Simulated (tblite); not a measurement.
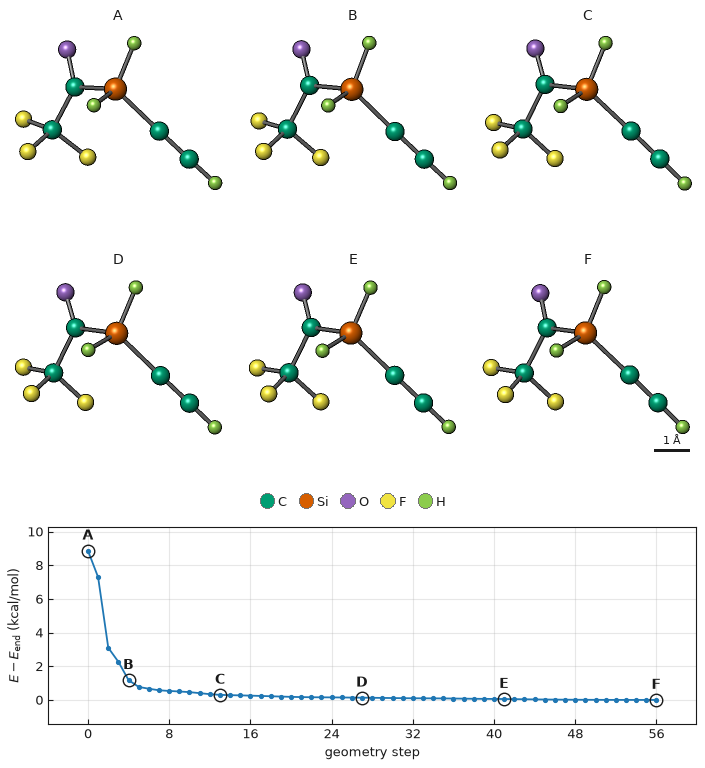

Frames of a relaxation of C$_{4}$H$_{3}$F$_{3}$OSi, marked on the history of the run. Style: ball-and-stick. Shown at a tilt.

Computed with GFN2-xTB geometry optimisation, gas phase in tblite 0.8.0. 

> What happens along the run?

The largest move after the best rigid fit is that of an F atom, 0.24 Å. By element the largest moves are F 0.24 Å, H 0.22 Å, O 0.19 Å, C 0.12 Å, Si 0.10 Å. Among the contacts that change: C–Si 1.851 → 1.931 Å, C–F 1.392 → 1.332 Å, C–C 1.494 → 1.547 Å, C–F 1.378 → 1.343 Å. Among the angles between lasting bonds that change: Si–C–O 117.1° → 125.3°, H–Si–H 109.6° → 115.5°, C–Si–H 112.8° → 106.9°. The energy falls by 8.87 kcal/mol in 56 geometry steps. The run took 1 s on 1 thread of Intel(R) Xeon(R) Processor @ 2.50GHz, with other jobs on the host. From step 0 to 4: the Si atom moves most (0.07 Å), energy −7.69 kcal/mol. From step 4 to 13: an H atom moves most (0.07 Å), energy −0.88 kcal/mol. From step 13 to 27: an H atom moves most (0.10 Å), energy −0.17 kcal/mol. From step 27 to 41: the O atom moves most (0.10 Å), energy −0.08 kcal/mol. From step 41 to 56: the O atom moves most (0.08 Å), energy −0.05 kcal/mol.
